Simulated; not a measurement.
# Al2Pd: from a guess to a relaxed structure

The task: take a trial cell of Al2Pd to zero force and stress.

Computed with an electronic-structure code (DFT PBE, scalar-relativistic, plane waves, PAW, unless a step's input says otherwise).

## (1) The structure to begin with

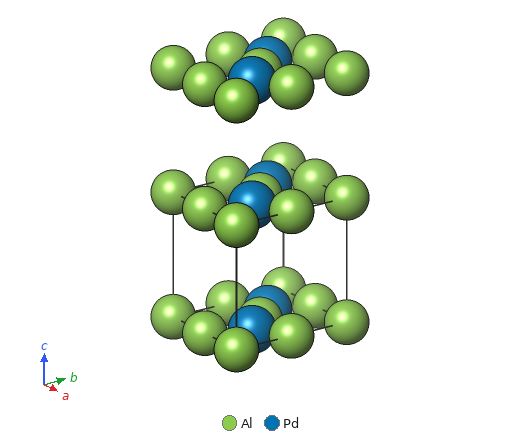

The starting structure, seen slightly off an axis (aluminium green, palladium blue). 1×1×2 cells are drawn. Atoms on the faces are drawn again on the opposite ones.

As a file:

```cif
data_structure
_symmetry_space_group_name_H-M 'P 1'
_symmetry_Int_Tables_number 1
_cell_length_a 5.4723
_cell_length_b 5.4723
_cell_length_c 3.9628
_cell_angle_alpha 90.000
_cell_angle_beta 90.000
_cell_angle_gamma 120.000
_cell_volume 102.77
loop_
_atom_site_label
_atom_site_type_symbol
_atom_site_fract_x
_atom_site_fract_y
_atom_site_fract_z
_atom_site_occupancy
Al1 Al 0.50000 0.00000 0.00000 1
Al2 Al 0.00000 0.50000 0.00000 1
Al3 Al 0.50000 0.50000 0.00000 1
Al4 Al 0.00000 0.00000 0.00000 1
Pd1 Pd 0.33333 0.66667 0.00000 1
Pd2 Pd 0.66667 0.33333 0.00000 1
```

The cell is invented: random cell by space group and Wyckoff sites (P6/mmm, No. 191). Lengths come from tabulated atomic sizes and are only a guess.

## (2) Probe: one point on a coarse mesh

input.yaml

```yaml
crystal:
  lattice:
    - [5.4723284, 0.0, 0.0]
    - [-2.7361642, 4.73917541, 0.0]
    - [0.0, 0.0, 3.96282661]
  atoms:
    - { symbol: Al, position: [0.5, 0.0, 0.0] }
    - { symbol: Al, position: [0.0, 0.5, 0.0] }
    - { symbol: Al, position: [0.5, 0.5, 0.0] }
    - { symbol: Al, position: [0.0, 0.0, 0.0] }
    - { symbol: Pd, position: [0.33333333, 0.66666667, 0.0] }
    - { symbol: Pd, position: [0.66666667, 0.33333333, 0.0] }
basis:
  ecutwfc: 420
kpoints:
  mp_grid: { grid: [6, 6, 4] }
hamiltonian:
  xc: pbe
scf:
  occupations: { method: gaussian, width: 0.1 }
  lower_state_search: "off"
output:
  forces: true
  stress: true
  eigenvalues: true
```

The run is started by

```bash
> dft run input.yaml --threads 1 --pin off --max-ram 2560MiB --backend cpu --events-out ev --progress --plain --runs-dir out
```

The log of the run, cut to the lines that bear on the results:

```text
[...]
SCF converged after 8 iterations
Free energy (F): -16041.487902 eV
[...]
E sigma→0 (E₀):  -16041.480415 eV
Entropy (-TS):   -0.014974 eV (-2.496 meV/atom)
Fermi energy:    10.760622 eV
[...]
--- Forces (eV/Å), atoms counted from 1 ---
  atom   1  Al     0.00000000     0.00000000     0.00000000
  atom   2  Al     0.00000000    -0.00000000     0.00000000
  atom   3  Al     0.00000000    -0.00000000     0.00000000
  atom   4  Al     0.00000000     0.00000000     0.00000000
  atom   5  Pd     0.00000000     0.00000000     0.00000000
  atom   6  Pd    -0.00000000    -0.00000000    -0.00000000
[...]
--- Stress (GPa, compression-positive) ---
      275.461977       0.000000      -0.000000
        0.000000     275.461977       0.000000
       -0.000000       0.000000      -3.409647
  P = ⅓ Tr σ = 182.5048 GPa (1825.048 kbar)
--- Band table (eV; the first three rows and the last of 21) ---
[...]
```

It took 1.8 s on 1 thread of AMD EPYC 9R45 (Zen 5), shared host; peak memory 0.39 GiB.

From the probe: pressure 182.5 GPa, largest force 0.00 eV/Å, gap on this mesh none (metal). A cheap, loose relaxation comes first.

(Part 1 of 4 ends here.)
